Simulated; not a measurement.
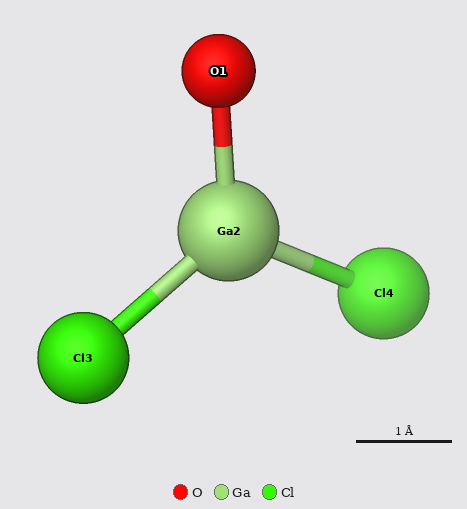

**Figure 1.** The input geometry (ball-and-stick view, seen at a tilt; atoms are numbered from 1 in the order of the input). Sticks mark near contacts. Bond lengths as drawn: Cl–Ga 2.11 to 2.12 Å and Ga–O 1.76 Å.

# Geometry relaxation, with input and output: GaCl₂O

- system: GaCl₂O, multiplicity 2
- method: PBE0/def2-SVP, UKS

Figures and captions count atoms from 1; the log counts them from 0 in places.

The input:
```yaml
crystal:
  periodic: [false, false, false]
  atoms:
    - {symbol: O, position_ang: [0.254500, 1.354600, 0.245900]}
    - {symbol: Ga, position_ang: [0.118500, -0.394500, 0.056800]}
    - {symbol: Cl, position_ang: [1.500000, -1.634900, 1.057700]}
    - {symbol: Cl, position_ang: [-1.407900, -1.236300, -1.155800]}
basis:
  gaussian:
    orbitals: def2-SVP
magnetization:
  spin_polarized: true
  initial_magnetization: 1
hamiltonian:
  xc: {name: PBE0}
relax: {}
```

Command:
```bash
dft run job.yaml --threads 1 --pin off --max-ram 3480MiB --events-out events.jsonl --progress --plain --runs-dir runs
```

Log:
```
The last accepted step is kept in runs//last_step.txt (removed where the run ends without a failure and the disk answers)
Functional definition: PBE0
  name "PBE0"
  parameter a = 0.25
  parameter kappa = 0.804
  parameter beta = 0.06672455060314922
  exchange = (1 - a)*pbe_x(kappa = kappa, mu = beta*pi^2/3) + a*exact_x
  correlation = pbe_c(beta = beta)
808 factors; integrals over basis functions are off by at most 2.7e-4 eV
mean field evaluation 1: about -79423.0204 eV, gradient 5.1e1 eV
mean field evaluation 2: about -79227.4428 eV, gradient 1.4e2 eV
mean field evaluation 4: about -79434.4829 eV, gradient 2.7e1 eV
mean field evaluation 8: about -79438.2314 eV, gradient 4.4e-1 eV
mean field evaluation 16: about -79438.2342 eV, gradient 3.7e-4 eV
mean field evaluation 32: about -79438.2342 eV, gradient 6.0e-7 eV
mean field -79438.23415728 eV, -2919.3012601109 hartree, gradient 6.0e-7 eV, S^2 0.753863; 2 other end points of the search recorded, 0 dependent functions left out
the calculation of the forces begins
reference -79438.23418256 eV, -2919.3012610400 hartree; 37, 36 occupied and 45, 46 virtual orbitals, 808 factors
relax step   1: F+E_penalty+E_count = -79438.23415728 eV  Δ(F+E_penalty+E_count) = +0.000e0 eV  max|allowed force component| = 7.902e-1 eV/Å  Δτ_max = 0.0000 Å  (120 SCF iters, accepted)
these checks for a lower state are left out or cut short: starts, cluster_reference, orbital_swaps, neighbouring_geometries, increment
808 factors; integrals over basis functions are off by at most 2.8e-4 eV
mean field -79438.24699243 eV, -2919.3017317941 hartree, gradient 6.4e-6 eV, S^2 0.753966; 0 other end points of the search recorded, 0 dependent functions left out
the calculation of the forces begins
reference -79438.24701770 eV, -2919.3017327227 hartree; 37, 36 occupied and 45, 46 virtual orbitals, 808 factors
relax step   2: F+E_penalty+E_count = -79438.24699243 eV  Δ(F+E_penalty+E_count) = -1.284e-2 eV  max|allowed force component| = 4.138e-1 eV/Å  Δτ_max = 0.0228 Å  (40 SCF iters, accepted)
these checks for a lower state are left out or cut short: starts, cluster_reference, orbital_swaps, neighbouring_geometries, increment
808 factors; integrals over basis functions are off by at most 2.8e-4 eV
mean field -79438.25021325 eV, -2919.3018501572 hartree, gradient 1.1e-5 eV, S^2 0.754058; 0 other end points of the search recorded, 0 dependent functions left out
the calculation of the forces begins
reference -79438.25023849 eV, -2919.3018510846 hartree; 37, 36 occupied and 45, 46 virtual orbitals, 808 factors
relax step   3: F+E_penalty+E_count = -79438.25021325 eV  Δ(F+E_penalty+E_count) = -3.221e-3 eV  max|allowed force component| = 2.128e-2 eV/Å  Δτ_max = 0.0109 Å  (39 SCF iters, accepted)
these checks for a lower state are left out or cut short: starts, cluster_reference, orbital_swaps, neighbouring_geometries, increment
808 factors; integrals over basis functions are off by at most 2.8e-4 eV
mean field evaluation 64: about -79438.2502 eV, gradient 9.8e-6 eV
mean field -79438.25022291 eV, -2919.3018505121 hartree, gradient 2.5e-6 eV, S^2 0.754063; 0 other end points of the search recorded, 0 dependent functions left out
the calculation of the forces begins
reference -79438.25024815 eV, -2919.3018514394 hartree; 37, 36 occupied and 45, 46 virtual orbitals, 808 factors
relax step   4: F+E_penalty+E_count = -79438.25022291 eV  Δ(F+E_penalty+E_count) = -9.657e-6 eV  max|allowed force component| = 3.403e-4 eV/Å  Δτ_max = 0.0010 Å  (36 SCF iters, accepted)
808 factors; integrals over basis functions are off by at most 2.8e-4 eV
mean field evaluation 96: about -79438.0658 eV, gradient 3.7e0 eV
```

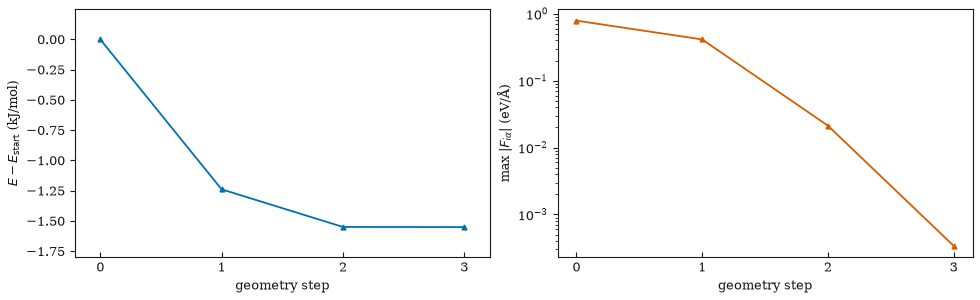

**Figure 2.** Progress of the relaxation, step by step (the first geometry is step 0 here and step 1 in the log).

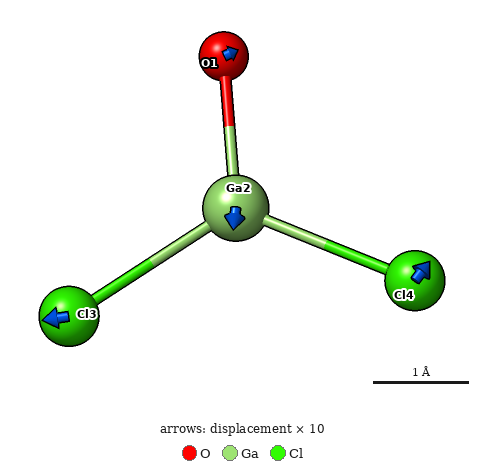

**Figure 3.** The starting structure with the displacements as blue arrows, magnified 10 times (ball-and-stick view, seen at a tilt). The two geometries are laid on each other by the best rigid fit. The largest move after the best rigid fit is that of Cl3, 0.030 Å. Largest moves by element: Cl 0.030 Å, Ga 0.026 Å, O 0.018 Å. Among the contacts that change: O1–Ga2 1.765 → 1.796 Å, Ga2–Cl3 2.109 → 2.120 Å. Among the angles that change: Cl3–Ga2–Cl4 120.6° → 122.9°, O1–Ga2–Cl4 120.6° → 118.5°. The energy falls by 1.55 kJ/mol in 3 geometry steps. Largest force component: 0.79 eV/Å at the start, 0.00034 eV/Å at the end. (Atoms are counted from 1 in the order of the input.)

```
mean field -79438.25022291 eV, -2919.3018505121 hartree, gradient 2.5e-6 eV, S^2 0.754063; 3 other end points of the search recorded, 0 dependent functions left out
the calculation of the forces begins
reference -79438.25024815 eV, -2919.3018514394 hartree; 37, 36 occupied and 45, 46 virtual orbitals, 808 factors
Total energy: -79438.25024815 eV, -2919.3018514394 hartree
Atom 0 at     0.241667     1.362472     0.236402 Å, force     0.000070    -0.000103     0.000010 eV/Å
Atom 1 at     0.120198    -0.420778     0.056892 Å, force    -0.000044     0.000340     0.000091 eV/Å
Atom 2 at     1.523697    -1.639535     1.075654 Å, force     0.000219    -0.000102     0.000129 eV/Å
Atom 3 at    -1.420461    -1.213258    -1.164348 Å, force    -0.000245    -0.000135    -0.000229 eV/Å
Dipole moment:    -0.007064    -0.104561    -0.010509 e Å
```

Trajectory as extended XYZ (Å, eV, eV/Å), 4 frames, from step=1 to step=4:
```
4
Properties=species:S:1:pos:R:3:forces:R:3 step=1 energy=-79438.23416
O     0.2545    1.3546    0.2459    0.0372   0.7902   0.0667
Ga    0.1185   -0.3945    0.0568   -0.2133  -0.7628  -0.2003
Cl    1.5000   -1.6349    1.0577    0.1632  -0.1023   0.1202
Cl   -1.4079   -1.2363   -1.1558    0.0129   0.0748   0.0134
4
Properties=species:S:1:pos:R:3:forces:R:3 step=2 energy=-79438.24699
O     0.2427    1.3583    0.2370    0.0234   0.3724   0.0360
Ga    0.1204   -0.4091    0.0577   -0.0352  -0.4138  -0.0471
Cl    1.5175   -1.6415    1.0708    0.0040   0.0164   0.0039
Cl   -1.4156   -1.2189   -1.1609    0.0077   0.0249   0.0071
4
Properties=species:S:1:pos:R:3:forces:R:3 step=3 energy=-79438.25021
O     0.2411    1.3628    0.2360    0.0021   0.0150   0.0023
Ga    0.1206   -0.4199    0.0572   -0.0011  -0.0213  -0.0017
Cl    1.5234   -1.6405    1.0754   -0.0020   0.0045  -0.0014
Cl   -1.4199   -1.2134   -1.1639    0.0010   0.0017   0.0008
4
Properties=species:S:1:pos:R:3:forces:R:3 step=4 energy=-79438.25022
O     0.2417    1.3625    0.2364    0.0001  -0.0001   0.0000
Ga    0.1202   -0.4208    0.0569    0.0000   0.0003   0.0001
Cl    1.5237   -1.6395    1.0757    0.0002  -0.0001   0.0001
Cl   -1.4205   -1.2133   -1.1643   -0.0002  -0.0001  -0.0002
```

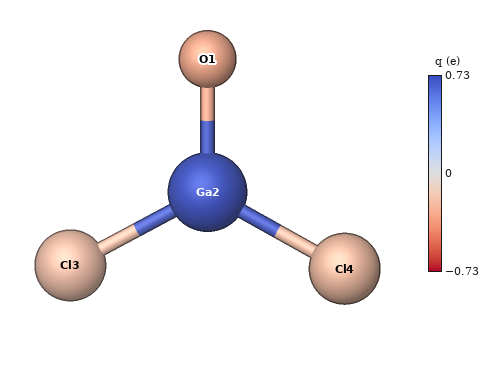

**Figure 4.** Mulliken charges, as the colour of each atom (ball-and-stick view, seen on its broad side; atoms are numbered from 1 in the order of the input). By element: O −0.29, Ga +0.70 and Cl −0.20 e.

Summary:

```csv
quantity,value
outcome,converged
total energy,−2919.301851 hartree
basis functions,82
largest force,0.000 eV/Å
⟨S²⟩,0.754
SCF solution under orbital rotations,stable
dipole moment,0.51 D
hardware,"1 thread of Arm Neoverse N1, 24 GiB of memory available, shared host"
wall time,68 s
peak memory,0.3 GiB
```
